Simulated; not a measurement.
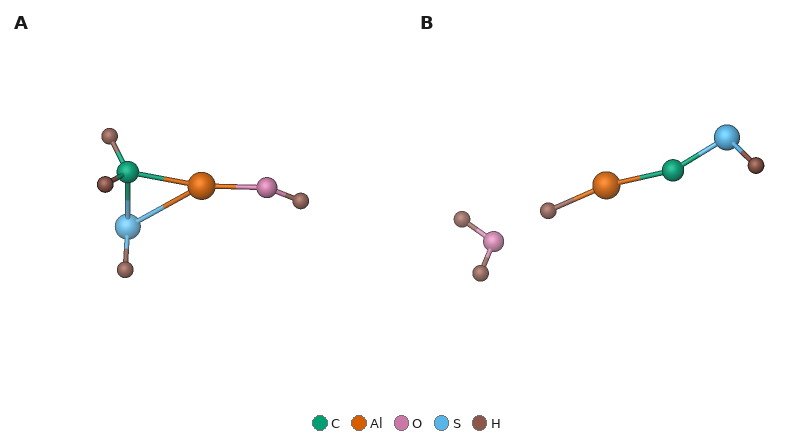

2 stationary structures of one formula. The species has charge +1 and is a spin singlet. Geometries: PBE-D4/def2-SVP. Electronic energies: PBE-D4/def2-SVP, without zero-point energy. No frequency run is at hand to confirm each as a minimum. Each is one conformer, not always the lowest.

### Rank them by energy, lowest first.

A is lowest (C1); B lies 4.264 eV above it.

Timing: of two timed runs behind this (inputs of 8 atoms), the shorter took 39 s of wall time and the longer 57 s, on 2 threads of Arm Neoverse V1. The hosts were shared, and the program was a development build.
